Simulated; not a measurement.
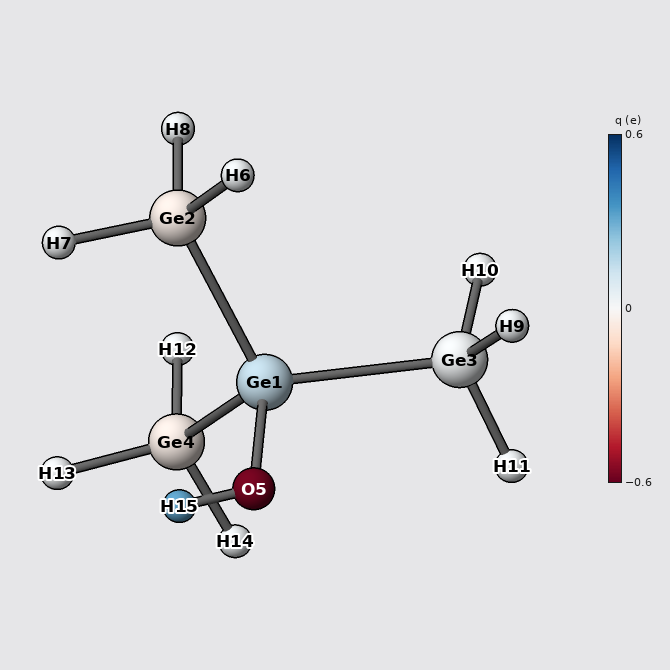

Atoms are coloured by their Mulliken charges. Computed geometry: PBE0-D4/def2-TZVP optimisation. Level of theory: RKS PBE0-D4/def2-TZVP.

Give the Mulliken charges atom by atom.

```tsv
atom	value (e)
Ge1	0.14
Ge2	−0.04
Ge3	0.02
Ge4	−0.04
O5	−0.57
H6	0.02
H7	0.01
H8	0.02
H9	0.02
H10	0.02
H11	0.02
H12	0.02
H13	0.01
H14	0.02
H15	0.31
```

Mulliken values depend strongly on the basis set and can even reverse the polarity of a bond.

Time and hardware: the PBE0-D4/def2-TZVP vibrational analysis behind this took 3.3 min (wall time) on one NVIDIA H100 GPU, with 4 threads of AMD EPYC 7R13. Shared host and GPU; development build.
